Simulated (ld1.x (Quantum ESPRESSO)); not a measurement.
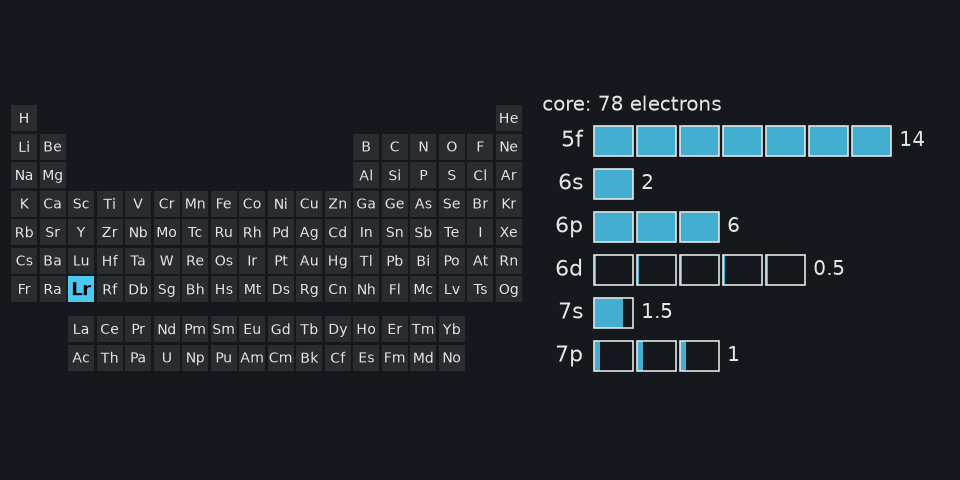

**Figure 1.** Left, the place of lawrencium in the periodic table; right, the valence shells of the reference configuration: a box for each of the 2l + 1 orbitals, shaded by the share of the shell that is filled, with the electron count at the right.

# Pseudopotential generation: Lr (part 1 of 2)

Lawrencium (Lr, Z = 103), core [Xe] 4f14 5d10, reference valence 5f14 6s2 6p6 6d0.5 7s1.5 7p1, valence charge 25. Computed at this level: PAW potential, LDA (PZ), scalar-relativistic, made with ld1.x (Quantum ESPRESSO) 7.5.

### The input
```
 &input
   title='Lr', zed=103., rel=1, dft='PZ', iswitch=3,
   config='[Rn] 5f14 6d0.5 7s1.5 7p1',
   nld=4, rlderiv=4.20, eminld=-7.0, emaxld=5.0, deld=0.02
 /
 &inputp
   pseudotype=3, lpaw=.true., tm=.true., lloc=-1, rcloc=1.75,
   nlcc=.false.,
   which_augfun='PSQ', rmatch_augfun_nc=.true.,
   file_pseudopw='Lr.UPF', file_wfcaegen='ae.wfc', file_wfcncgen='nc.wfc', file_beta='beta', file_chi='chi', file_wfcusgen='us.wfc'
 /
8
6S  1  0   2.00   0.00  1.50  1.65  0.0
7S  2  0   1.50   0.00  1.50  1.65  0.0
6P  2  1   6.00   0.00  2.10  2.55  0.0
7P  3  1   1.00   0.00  2.10  2.55  0.0
6D  3  2   0.50   0.00  3.35  3.85  0.0
6D  3  2   0.00   2.35  3.35  3.85  0.0
5F  4  3  14.00   0.00  1.00  1.15  0.0
5F  4  3   0.00   1.15  1.00  1.15  0.0
 &test
   configts(1)='5f14 6s2 6p6 6d0.5 7s1.5 7p1'
 /
```

### Input of the test run
```
 &input
   title='Lr', zed=103., rel=1, dft='PZ', iswitch=2,
   config='[Rn] 5f14 6d0.5 7s1.5 7p1'
 /
 &test
   file_pseudo='Lr.UPF', nconf=10,
   configts(1)='5f14 6s2 6p6 6d0.5 7s1.5 7p1',
   configts(2)='5f14 6s2 6p6 6d0 7s2 7p1',
   configts(3)='5f14 6s2 6p6 6d0 7s2 7p0',
   configts(4)='5f14 6s2 6p6 6d0 7s1 7p0',
   configts(5)='5f14 6s2 6p6 6d1 7s1 7p0',
   configts(6)='5f14 6s2 6p6 6d0 7s0 7p0',
   configts(7)='5f14 6s2 6p6 6d0 7s1 7p2',
   configts(8)='5f13 6s2 6p6 6d1 7s2 7p0',
   configts(9)='5f14 6s2 6p6 6d0.5 7s1.5 7p1', lsdts(9)=1,
   configts(10)='5f14 6s2 6p6 6d0 7s2 7p1', lsdts(10)=1
 /
```

Hardware: 1 CPU thread, shared host.

Command:
```bash
ld1.x < Lr.in > Lr.out
```

### Output
```
     Program LD1 v.7.5
     --------------------------- All-electron run ----------------------------

     Lr
     scalar relativistic calculation

     atomic number is103.00
     dft =PZ   lsd =0 sic =0 latt =0  beta=0.20 tr2=1.0E-14
     Exchange-correlation= PZ
                           (   1   1   0   0   0   0   0)
     mesh =1301 r(mesh) = 101.01520 a.u. xmin = -7.00 dx = 0.01250
     1 Ry =  13.60569312 eV, c = 137.03599908

     n l     nl                  e(Ry)          e(Ha)          e(eV)
     1 0     1S 1( 2.00)    -11336.4630     -5668.2315   -154240.4365
     2 0     2S 1( 2.00)     -2218.2660     -1109.1330    -30181.0461
     2 1     2P 1( 6.00)     -1751.0429      -875.5215    -23824.1524
     3 0     3S 1( 2.00)      -579.4396      -289.7198     -7883.6778
     3 1     3P 1( 6.00)      -453.1788      -226.5894     -6165.8117
     4 0     4S 1( 2.00)      -156.9728       -78.4864     -2135.7233
     4 1     4P 1( 6.00)      -116.0190       -58.0095     -1578.5188
     3 2     3D 1(10.00)      -363.7498      -181.8749     -4949.0686
     5 0     5S 1( 2.00)       -36.9059       -18.4529      -502.1300
     5 1     5P 1( 6.00)       -23.6206       -11.8103      -321.3745
     4 2     4D 1(10.00)       -81.9592       -40.9796     -1115.1114
     6 0     6S 1( 2.00)        -5.4028        -2.7014       -73.5085
     5 2     5D 1(10.00)       -11.7687        -5.8843      -160.1211
     4 3     4F 1(14.00)       -48.1595       -24.0798      -655.2440
     6 1     6P 1( 6.00)        -2.3648        -1.1824       -32.1743
     5 3     5F 1(14.00)        -1.0293        -0.5147       -14.0045
     6 2     6D 1( 0.50)        -0.2202        -0.1101        -2.9954
     7 0     7S 1( 1.50)        -0.4905        -0.2453        -6.6741
     7 1     7P 1( 1.00)        -0.1443        -0.0722        -1.9638

     final scf error:  8.7E-15 reached in  28 iterations

     Etot =  -75062.167129 Ry,  -37531.083564 Ha,-1021272.811104 eV

     Ekin =   94017.041264 Ry,   47008.520632 Ha, 1279167.011768 eV
     Encl = -195373.922695 Ry,  -97686.961347 Ha,-2658197.636422 eV
     Eh   =   27424.564049 Ry,   13712.282025 Ha,  373130.202484 eV
     Exc  =   -1129.849747 Ry,    -564.924874 Ha,  -15372.388933 eV

     normalization and overlap integrals

     s(1S/1S) =  1.000000  <r> =   0.0114  <r2> =    0.0002  r(max) =   0.0064
     s(2S/2S) =  1.000000  <r> =   0.0478  <r2> =    0.0027  r(max) =   0.0399
     s(2P/2P) =  1.000000  <r> =   0.0463  <r2> =    0.0026  r(max) =   0.0356
     s(3S/3S) =  1.000000  <r> =   0.1239  <r2> =    0.0176  r(max) =   0.1139
     s(3P/3P) =  1.000000  <r> =   0.1312  <r2> =    0.0200  r(max) =   0.1213
     s(4S/4S) =  1.000000  <r> =   0.2655  <r2> =    0.0795  r(max) =   0.2535
     s(4P/4P) =  1.000000  <r> =   0.2919  <r2> =    0.0967  r(max) =   0.2767
     s(3D/3D) =  1.000000  <r> =   0.1202  <r2> =    0.0169  r(max) =   0.0993
     s(5S/5S) =  1.000000  <r> =   0.5339  <r2> =    0.3187  r(max) =   0.5106
     s(5P/5P) =  1.000000  <r> =   0.6102  <r2> =    0.4180  r(max) =   0.5786
     s(4D/4D) =  1.000000  <r> =   0.3014  <r2> =    0.1044  r(max) =   0.2802
     s(6S/6S) =  1.000000  <r> =   1.1696  <r2> =    1.5295  r(max) =   1.0674
     s(5D/5D) =  1.000000  <r> =   0.7019  <r2> =    0.5596  r(max) =   0.6394
     s(4F/4F) =  1.000000  <r> =   0.2898  <r2> =    0.0973  r(max) =   0.2382
     s(6P/6P) =  1.000000  <r> =   1.5063  <r2> =    2.5627  r(max) =   1.3202
     s(5F/5F) =  1.000000  <r> =   0.9921  <r2> =    1.2031  r(max) =   0.7617
     s(6D/6D) =  1.000000  <r> =   2.9039  <r2> =   10.3361  r(max) =   2.0447
     s(7S/7S) =  1.000000  <r> =   3.3166  <r2> =   12.4736  r(max) =   2.7948
     s(7P/7P) =  1.000000  <r> =   5.2459  <r2> =   31.6284  r(max) =   4.2749

     ------------------------ End of All-electron run ------------------------

     --------------------- Generating PAW atomic setup --------------------

      Generating local potential from pseudized AE potential:
      Matching radius rcloc =   1.7500

      Local pseudo, rcloc= 1.760 Estimated cut-off energy=     8.08 Ry

      Computing core charge for PAW:

       r > 0.71 : true rho core
       r < 0.71 : rho core = a sin(br)/r    a=  77.35  b=   3.53

      Integrated core pseudo-charge :  22.95
      Wfc-us  6S rcutus= 1.633  Estimated cut-off energy=    20.11 Ry
      Wfc-us  7S rcutus= 1.633  Estimated cut-off energy=    38.02 Ry
      Wfc-us  6P rcutus= 2.561  Estimated cut-off energy=    13.26 Ry
      Wfc-us  7P rcutus= 2.561  Estimated cut-off energy=    24.71 Ry
      Wfc-us  6D rcutus= 3.820  Estimated cut-off energy=     7.99 Ry
      Wfc-us  6D rcutus= 3.820  Estimated cut-off energy=     9.71 Ry
      Wfc-us  5F rcutus= 1.151  Estimated cut-off energy=   119.31 Ry
      Wfc-us  5F rcutus= 1.151  Estimated cut-off energy=   132.95 Ry

     Required augmentation: PSQ   radius:    3.850000

     Q pseudized with Bessel functions
     Expected ecutrho=    1580.8546 due to l1=  3   l2=  3

     Estimated PAW energy =-1526.485883 Ryd

     The PAW screened D coefficients
    13.66284     4.43989     0.00000     0.00000     0.00000     0.00000
     0.00000     0.00000
     4.43989     1.46568     0.00000     0.00000     0.00000     0.00000
     0.00000     0.00000
     0.00000     0.00000     0.30425     1.39320     0.00000     0.00000
     0.00000     0.00000
     0.00000     0.00000     1.39320     0.94170     0.00000     0.00000
     0.00000     0.00000
     0.00000     0.00000     0.00000     0.00000    -0.09245     0.04230
     0.00000     0.00000
     0.00000     0.00000     0.00000     0.00000     0.04230     0.34084
     0.00000     0.00000
     0.00000     0.00000     0.00000     0.00000     0.00000     0.00000
    -7.43648    -4.44321
     0.00000     0.00000     0.00000     0.00000     0.00000     0.00000
    -4.44321    -2.67491

     The PAW descreened D coefficients (US)
    -0.90852    -0.66521     0.00000     0.00000     0.00000     0.00000
     0.00000     0.00000
    -0.66521    -0.17383     0.00000     0.00000     0.00000     0.00000
     0.00000     0.00000
     0.00000     0.00000     2.63885    -0.00888     0.00000     0.00000
     0.00000     0.00000
     0.00000     0.00000    -0.00888    -2.02378     0.00000     0.00000
     0.00000     0.00000
     0.00000     0.00000     0.00000     0.00000     0.31377     2.10800
     0.00000     0.00000
     0.00000     0.00000     0.00000     0.00000     2.10800     2.36862
     0.00000     0.00000
     0.00000     0.00000     0.00000     0.00000     0.00000     0.00000
    -1.83502    -3.20944
     0.00000     0.00000     0.00000     0.00000     0.00000     0.00000
    -3.20944    -0.81022

     ------------------- End of pseudopotential generation -------------------

     --------------------------- All-electron run ----------------------------

     Lr
     scalar relativistic calculation

     atomic number is103.00
     dft = SLA  PZ   NOGX NOGC   lsd =0 sic =0 latt =0  beta=0.20 tr2=1.0E-14
     Exchange-correlation=  SLA  PZ   NOGX NOGC
                           (   1   1   0   0   0   0   0)
     mesh =1301 r(mesh) = 101.01520 a.u. xmin = -7.00 dx = 0.01250
     1 Ry =  13.60569312 eV, c = 137.03599908

     n l     nl                  e(Ry)          e(Ha)          e(eV)
     1 0     1S 1( 2.00)    -11336.4630     -5668.2315   -154240.4365
     2 0     2S 1( 2.00)     -2218.2660     -1109.1330    -30181.0461
     2 1     2P 1( 6.00)     -1751.0429      -875.5215    -23824.1524
     3 0     3S 1( 2.00)      -579.4396      -289.7198     -7883.6778
     3 1     3P 1( 6.00)      -453.1788      -226.5894     -6165.8117
     4 0     4S 1( 2.00)      -156.9728       -78.4864     -2135.7233
     4 1     4P 1( 6.00)      -116.0190       -58.0095     -1578.5188
     3 2     3D 1(10.00)      -363.7498      -181.8749     -4949.0686
     5 0     5S 1( 2.00)       -36.9059       -18.4529      -502.1300
     5 1     5P 1( 6.00)       -23.6206       -11.8103      -321.3745
     4 2     4D 1(10.00)       -81.9592       -40.9796     -1115.1114
     6 0     6S 1( 2.00)        -5.4028        -2.7014       -73.5085
     5 2     5D 1(10.00)       -11.7687        -5.8843      -160.1211
     4 3     4F 1(14.00)       -48.1595       -24.0798      -655.2440
     6 1     6P 1( 6.00)        -2.3648        -1.1824       -32.1743
     5 3     5F 1(14.00)        -1.0293        -0.5147       -14.0045
     6 2     6D 1( 0.50)        -0.2202        -0.1101        -2.9954
     7 0     7S 1( 1.50)        -0.4905        -0.2453        -6.6741
     7 1     7P 1( 1.00)        -0.1443        -0.0722        -1.9638

     final scf error:  8.7E-15 reached in  28 iterations

     Etot =  -75062.167129 Ry,  -37531.083564 Ha,-1021272.811104 eV

     Ekin =   94017.041264 Ry,   47008.520632 Ha, 1279167.011768 eV
     Encl = -195373.922695 Ry,  -97686.961347 Ha,-2658197.636422 eV
     Eh   =   27424.564049 Ry,   13712.282025 Ha,  373130.202484 eV
     Exc  =   -1129.849747 Ry,    -564.924874 Ha,  -15372.388933 eV

     normalization and overlap integrals

     s(1S/1S) =  1.000000  <r> =   0.0114  <r2> =    0.0002  r(max) =   0.0064
     s(2S/2S) =  1.000000  <r> =   0.0478  <r2> =    0.0027  r(max) =   0.0399
     s(2P/2P) =  1.000000  <r> =   0.0463  <r2> =    0.0026  r(max) =   0.0356
     s(3S/3S) =  1.000000  <r> =   0.1239  <r2> =    0.0176  r(max) =   0.1139
     s(3P/3P) =  1.000000  <r> =   0.1312  <r2> =    0.0200  r(max) =   0.1213
     s(4S/4S) =  1.000000  <r> =   0.2655  <r2> =    0.0795  r(max) =   0.2535
     s(4P/4P) =  1.000000  <r> =   0.2919  <r2> =    0.0967  r(max) =   0.2767
     s(3D/3D) =  1.000000  <r> =   0.1202  <r2> =    0.0169  r(max) =   0.0993
     s(5S/5S) =  1.000000  <r> =   0.5339  <r2> =    0.3187  r(max) =   0.5106
     s(5P/5P) =  1.000000  <r> =   0.6102  <r2> =    0.4180  r(max) =   0.5786
     s(4D/4D) =  1.000000  <r> =   0.3014  <r2> =    0.1044  r(max) =   0.2802
     s(6S/6S) =  1.000000  <r> =   1.1696  <r2> =    1.5295  r(max) =   1.0674
     s(5D/5D) =  1.000000  <r> =   0.7019  <r2> =    0.5596  r(max) =   0.6394
     s(4F/4F) =  1.000000  <r> =   0.2898  <r2> =    0.0973  r(max) =   0.2382
     s(6P/6P) =  1.000000  <r> =   1.5063  <r2> =    2.5627  r(max) =   1.3202
     s(5F/5F) =  1.000000  <r> =   0.9921  <r2> =    1.2031  r(max) =   0.7617
     s(6D/6D) =  1.000000  <r> =   2.9039  <r2> =   10.3361  r(max) =   2.0447
     s(7S/7S) =  1.000000  <r> =   3.3166  <r2> =   12.4736  r(max) =   2.7948
     s(7P/7P) =  1.000000  <r> =   5.2459  <r2> =   31.6284  r(max) =   4.2749

     ------------------------ End of All-electron run ------------------------

     Computing logarithmic derivative in   4.19562
     Computing logarithmic derivative in   4.19562
     Computing the partial wave expansion
     R is outside the sphere for l=    0 j= 0.00
     R is outside the sphere for l=    0 j= 0.00
     R is outside the sphere for l=    1 j= 0.00
     R is outside the sphere for l=    1 j= 0.00
     R is outside the sphere for l=    2 j= 0.00
     R is outside the sphere for l=    2 j= 0.00
     R is outside the sphere for l=    3 j= 0.00
     R is outside the sphere for l=    3 j= 0.00

     ---------------------- Testing the pseudopotential ----------------------

     Lr
     scalar relativistic calculation

     atomic number is103.00   valence charge is 25.00
     dft = SLA  PZ   NOGX NOGC   lsd =0 sic =0 latt =0  beta=0.20 tr2=1.0E-14
     mesh =1301 r(mesh) = 101.01520 xmin = -7.00 dx = 0.01250

     n l     nl             e AE (Ry)        e PS (Ry)    De AE-PS (Ry)
     4 3     5F   1(14.00)       -1.02931       -1.02923       -0.00007
     1 0     6S   1( 2.00)       -5.40277       -5.40272       -0.00006
     2 1     6P   1( 6.00)       -2.36476       -2.36472       -0.00004
     3 2     6D   1( 0.50)       -0.22016       -0.22014       -0.00002
     2 0     7S   1( 1.50)       -0.49054       -0.49052       -0.00002
     3 1     7P   1( 1.00)       -0.14433       -0.14433       -0.00000

     eps = 7.8E-15  iter = 17

     Etot =  -75062.167129 Ry,  -37531.083564 Ha,-1021272.811104 eV
     Etotps = -1526.485891 Ry,    -763.242946 Ha,  -20768.898590 eV

     Ekin =     880.369597 Ry,     440.184799 Ha,   11978.038576 eV
     Encl =   -1703.867182 Ry,    -851.933591 Ha,  -23182.294002 eV
     Ehrt =     426.861693 Ry,     213.430847 Ha,    5807.749203 eV
     Ecxc =   -1129.849999 Ry,    -564.925000 Ha,  -15372.392366 eV

     ---------------------- End of pseudopotential test ----------------------
```

### Output of the test run (extracts)
```
     ---------------------- Testing the pseudopotential ----------------------

     Lr
     scalar relativistic calculation

     atomic number is103.00   valence charge is 25.00
     dft =SLA  PZ   NOGX NOGC   lsd =0 sic =0 latt =0  beta=0.20 tr2=1.0E-14
     mesh =1301 r(mesh) = 101.01520 xmin = -7.00 dx = 0.01250

     n l     nl             e AE (Ry)        e PS (Ry)    De AE-PS (Ry)
     4 3     5F   1(14.00)       -1.02931       -1.02923       -0.00007
     1 0     6S   1( 2.00)       -5.40277       -5.40272       -0.00006
     2 1     6P   1( 6.00)       -2.36476       -2.36472       -0.00004
     3 2     6D   1( 0.50)       -0.22016       -0.22014       -0.00002
     2 0     7S   1( 1.50)       -0.49054       -0.49052       -0.00002
     3 1     7P   1( 1.00)       -0.14433       -0.14433       -0.00000

     eps = 7.3E-15  iter = 17

     Etot =  -75062.167129 Ry,  -37531.083565 Ha,-1021272.811104 eV
     Etotps = -1526.485891 Ry,    -763.242946 Ha,  -20768.898590 eV

     Ekin =     880.369597 Ry,     440.184799 Ha,   11978.038572 eV
     Encl =   -1703.867182 Ry,    -851.933591 Ha,  -23182.293998 eV
     Ehrt =     426.861693 Ry,     213.430847 Ha,    5807.749202 eV
     Ecxc =   -1129.849999 Ry,    -564.925000 Ha,  -15372.392366 eV

     ---------------------- End of pseudopotential test ----------------------

     ---------------------- Testing the pseudopotential ----------------------

     Lr
     scalar relativistic calculation

     atomic number is103.00   valence charge is 25.00
     dft =SLA  PZ   NOGX NOGC   lsd =0 sic =0 latt =0  beta=0.20 tr2=1.0E-14
     mesh =1301 r(mesh) = 101.01520 xmin = -7.00 dx = 0.01250

     n l     nl             e AE (Ry)        e PS (Ry)    De AE-PS (Ry)
     4 3     5F   1(14.00)       -1.06319       -1.04579       -0.01740  !
     1 0     6S   1( 2.00)       -5.43813       -5.43313       -0.00500  !
     2 1     6P   1( 6.00)       -2.39690       -2.39418       -0.00272
     3 2     6D   1( 0.00)       -0.23607       -0.23650        0.00044
     2 0     7S   1( 2.00)       -0.50086       -0.50018       -0.00068
     3 1     7P   1( 1.00)       -0.14647       -0.14676        0.00030

     eps = 6.3E-15  iter = 31

     Etot =  -75062.300751 Ry,  -37531.150376 Ha,-1021274.629125 eV
     Etotps = -1526.619347 Ry,    -763.309674 Ha,  -20770.714355 eV
     dEtot_ae =      -0.133622 Ry
     dEtot_ps =      -0.133456 Ry,   Delta E=      -0.000166 Ry

     Ekin =     883.605513 Ry,     441.802757 Ha,   12022.065452 eV
     Encl =   -1706.677329 Ry,    -853.338664 Ha,  -23220.527998 eV
     Ehrt =     426.345587 Ry,     213.172794 Ha,    5800.727222 eV
     Ecxc =   -1129.893118 Ry,    -564.946559 Ha,  -15372.979030 eV

     ---------------------- End of pseudopotential test ----------------------

     ---------------------- Testing the pseudopotential ----------------------

     Lr
     scalar relativistic calculation

     atomic number is103.00   valence charge is 25.00
     dft =SLA  PZ   NOGX NOGC   lsd =0 sic =0 latt =0  beta=0.20 tr2=1.0E-14
     mesh =1301 r(mesh) = 101.01520 xmin = -7.00 dx = 0.01250

     n l     nl             e AE (Ry)        e PS (Ry)    De AE-PS (Ry)
     4 3     5F   1(14.00)       -1.46373       -1.43770       -0.02602  !
     1 0     6S   1( 2.00)       -5.83873       -5.83305       -0.00568  !
     2 1     6P   1( 6.00)       -2.79666       -2.79404       -0.00262
     3 2     6D   1( 0.00)       -0.61305       -0.61529        0.00224
     2 0     7S   1( 2.00)       -0.86585       -0.86565       -0.00021
     3 1     7P   1( 0.00)       -0.44696       -0.44865        0.00169

     eps = 8.7E-15  iter = 23

     Etot =  -75062.007894 Ry,  -37531.003947 Ha,-1021270.644606 eV
     Etotps = -1526.325435 Ry,    -763.162717 Ha,  -20766.715472 eV
     dEtot_ae =       0.159235 Ry
     dEtot_ps =       0.160456 Ry,   Delta E=      -0.001222 Ry

     Ekin =     885.123695 Ry,     442.561848 Ha,   12042.721370 eV
     Encl =   -1698.455487 Ry,    -849.227744 Ha,  -23108.664141 eV
     Ehrt =     416.702130 Ry,     208.351065 Ha,    5669.521306 eV
     Ecxc =   -1129.695773 Ry,    -564.847886 Ha,  -15370.294008 eV

     ---------------------- End of pseudopotential test ----------------------

     ---------------------- Testing the pseudopotential ----------------------

     Lr
     scalar relativistic calculation

     atomic number is103.00   valence charge is 25.00
     dft =SLA  PZ   NOGX NOGC   lsd =0 sic =0 latt =0  beta=0.20 tr2=1.0E-14
     mesh =1301 r(mesh) = 101.01520 xmin = -7.00 dx = 0.01250

     n l     nl             e AE (Ry)        e PS (Ry)    De AE-PS (Ry)
     4 3     5F   1(14.00)       -2.09292       -2.06028       -0.03264  !
     1 0     6S   1( 2.00)       -6.46959       -6.46152       -0.00807  !
     2 1     6P   1( 6.00)       -3.42037       -3.41629       -0.00408
     3 2     6D   1( 0.00)       -1.16737       -1.16968        0.00231
     2 0     7S   1( 1.00)       -1.37150       -1.37142       -0.00008
     3 1     7P   1( 0.00)       -0.86257       -0.86602        0.00345

     eps = 2.4E-15  iter = 37

     Etot =  -75060.892691 Ry,  -37530.446345 Ha,-1021255.471486 eV
     Etotps = -1525.209702 Ry,    -762.604851 Ha,  -20751.535152 eV
     dEtot_ae =       1.274438 Ry
     dEtot_ps =       1.276189 Ry,   Delta E=      -0.001751 Ry

     Ekin =     884.810714 Ry,     442.405357 Ha,   12038.463044 eV
     Encl =   -1682.846200 Ry,    -841.423100 Ha,  -22896.288967 eV
     Ehrt =     402.100513 Ry,     201.050257 Ha,    5470.856186 eV
     Ecxc =   -1129.274729 Ry,    -564.637365 Ha,  -15364.565415 eV

     ---------------------- End of pseudopotential test ----------------------
```

(Continued in part 2.) Outcome of the run: generated, but the overlap operator is not positive, so unusable.

Timing: the calculation behind this took 3.5 s of wall time on one thread (processor not recorded).
